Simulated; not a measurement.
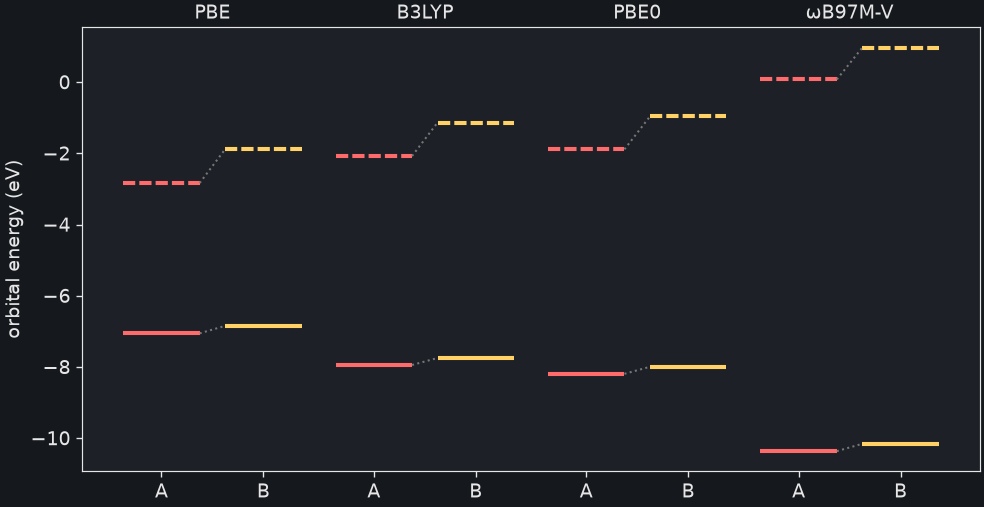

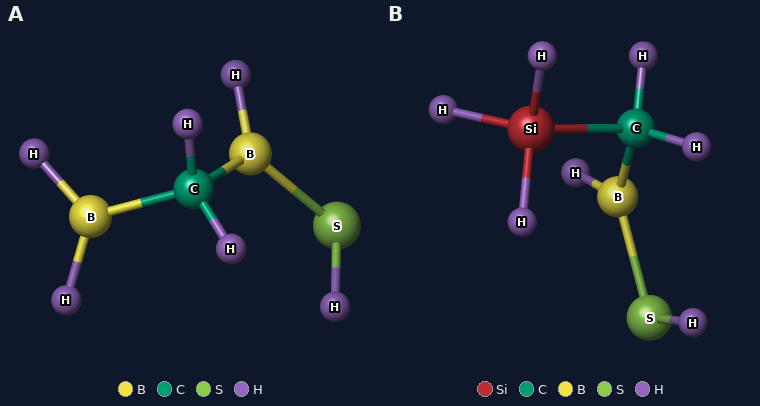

One change: A, CH₆B₂S (SMILES BCBS), becomes B, CH₇BSSi (SMILES [SiH3]CBS). BH₂ on C is replaced by SiH₃. HOMO (solid) and LUMO (dashed) computed in def2-TZVPP at PBE0-D4/def2-TZVP geometries, both minima by their frequencies, gas phase. Empty levels above zero depend strongly on the basis.

**What does the change do to HOMO and LUMO?**

PBE: the HOMO rises by 0.21 eV, the LUMO rises by 0.95 eV, and the separation goes from 4.22 to 4.96 eV. B3LYP: the HOMO rises by 0.20 eV, the LUMO rises by 0.94 eV, and the separation goes from 5.87 to 6.61 eV. PBE0: the HOMO rises by 0.20 eV, the LUMO rises by 0.92 eV, and the separation goes from 6.31 to 7.03 eV. ωB97M-V: the HOMO rises by 0.21 eV, the LUMO rises by 0.89 eV, and the separation goes from 10.44 to 11.13 eV.

**Do the functionals agree on the effect?**

They agree on the direction for both levels; the HOMO shift lies between 0.20 and 0.21 eV and the LUMO shift between 0.89 and 0.95 eV, while the separations themselves differ by up to 6.2 eV between functionals.

Note: one conformer of each flexible molecule.
